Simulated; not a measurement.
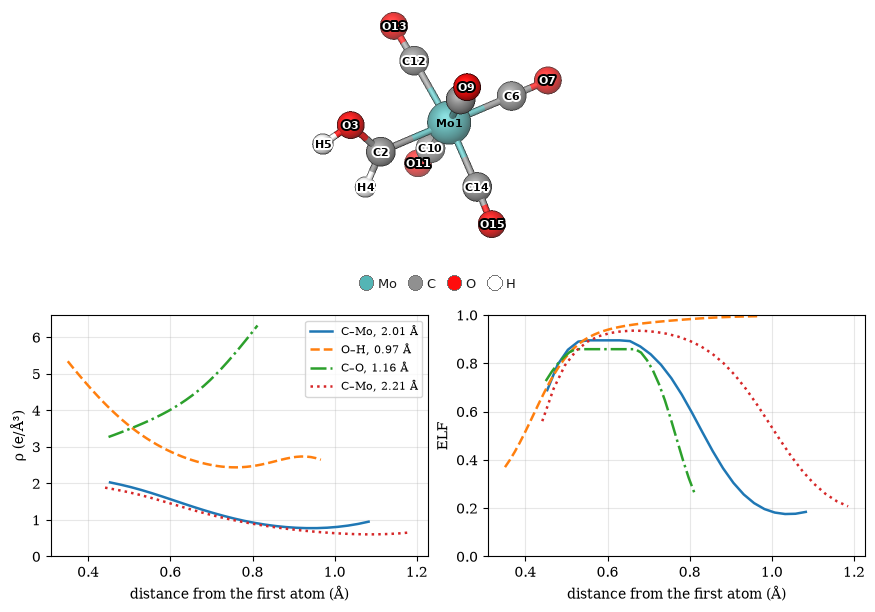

C6H2MoO6 (charge −1, doublet). Electron density and ELF along straight lines between neighbouring atoms. The curves leave out the atomic cores. The structure is drawn too.

Geometry: r2SCAN-D4/def2-SVP; core potentials replace the inner electrons of Mo; the highest occupied orbital lies above zero, a sign that basis and functional describe the outermost electron poorly.

Method: UKS PBE0-D4/def2-TZVP.

```xyz
15

Mo   -0.0543   -0.0601   -0.5336
C    -0.0892   -0.0792    1.6715
O     0.7429    0.7662    2.4139
H    -0.7225   -0.7041    2.3334
H     0.5716    0.6061    3.3514
C    -0.0275   -0.0429   -2.5474
O    -0.0093   -0.0296   -3.7191
C     1.9831   -0.0544   -0.4182
O     3.1406   -0.0712   -0.3423
C    -2.0846   -0.0600   -0.4142
O    -3.2402   -0.0488   -0.2951
C    -0.0432    1.9780   -0.4311
O    -0.0567    3.1361   -0.3632
C    -0.0595   -2.0901   -0.4116
O    -0.0512   -3.2460   -0.2944
```

> What can be read from the curves?

C–Mo (2.01 Å): ρ is about 0.81 e/Å³ halfway; the ELF peaks at about 0.90 in the valence shell of C, 0.6 Å from its nucleus, and drops to about 0.20 between the two atoms.
O–H (0.97 Å): the density is about 3.7 e/Å³ at the midpoint; the ELF climbs to about 1 towards the hydrogen, as it does in any bond to H: a covalent bond by its length.
C–O (1.16 Å): ρ at the midpoint is about 3.9 e/Å³; the ELF peaks at about 0.85 between the atoms: a short, multiple covalent bond.
C–Mo (2.21 Å): ρ is about 0.61 e/Å³ halfway; the ELF peaks at about 0.95 in the valence shell of C, 0.7 Å from its nucleus, and is about 0.30 at the midpoint.

Run time: the PBE0-D4/def2-TZVP single point behind this (15 atoms in its input) took 1.8 min of wall time on 4 threads of Intel Xeon at 2.5 GHz. Command: `dft run in.yaml --threads 4 --pin off --events-out ev --progress --plain --max-ram 9574MiB`. The host was shared with other jobs. The program was a development build.
